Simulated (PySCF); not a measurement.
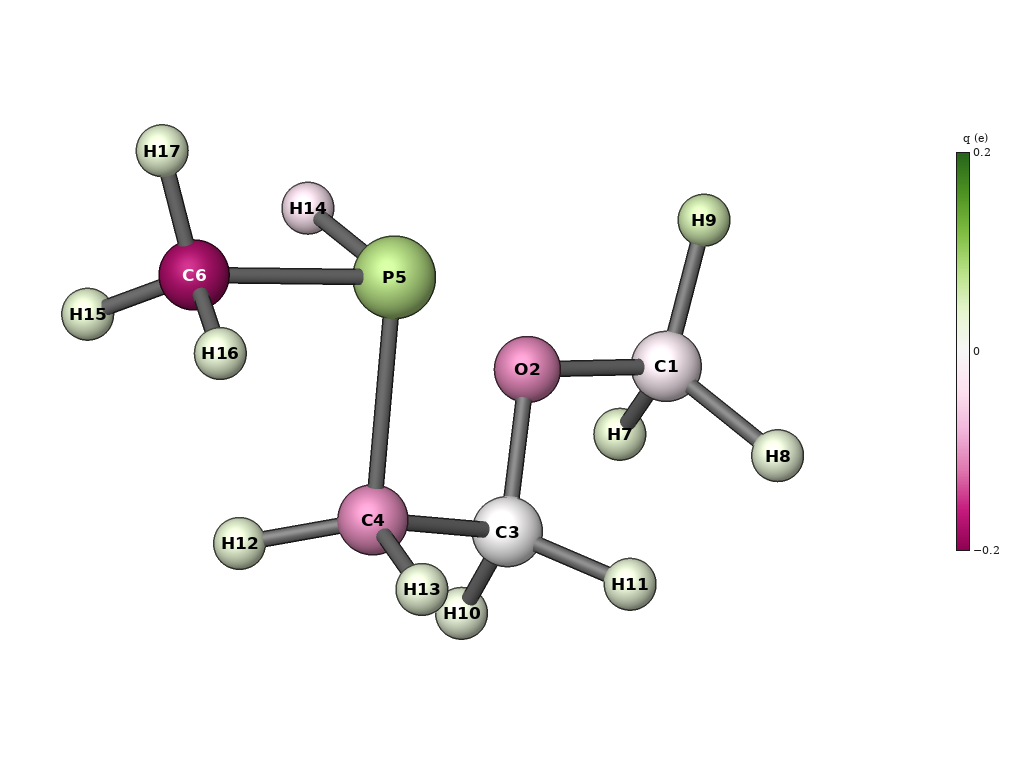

Atoms are coloured by their Hirshfeld charges. Geometry: a distorted geometry made from a computed GFN2-xTB structure, not a minimum. Method: PBE0/pcSseg-1, gas phase (PySCF 2.14.0).

Which atom carries the highest charge (most positive or least negative)?

Answer. P5 (0.08 e).

And the lowest?

Answer. C6 (−0.18 e).

List the Hirshfeld charges.

```json
{"atom": "C1", "value (e)": "−0.02"}
{"atom": "O2", "value (e)": "−0.11"}
{"atom": "C3", "value (e)": "0.00"}
{"atom": "C4", "value (e)": "−0.11"}
{"atom": "P5", "value (e)": "0.08"}
{"atom": "C6", "value (e)": "−0.18"}
{"atom": "H7", "value (e)": "0.04"}
{"atom": "H8", "value (e)": "0.03"}
{"atom": "H9", "value (e)": "0.06"}
{"atom": "H10", "value (e)": "0.03"}
{"atom": "H11", "value (e)": "0.03"}
{"atom": "H12", "value (e)": "0.04"}
{"atom": "H13", "value (e)": "0.03"}
{"atom": "H14", "value (e)": "−0.03"}
{"atom": "H15", "value (e)": "0.04"}
{"atom": "H16", "value (e)": "0.03"}
{"atom": "H17", "value (e)": "0.04"}
```

Run time: the PBE0/pcSseg-1 NMR shielding run behind this (17 atoms in its input) took 54 s on one thread (processor not recorded).
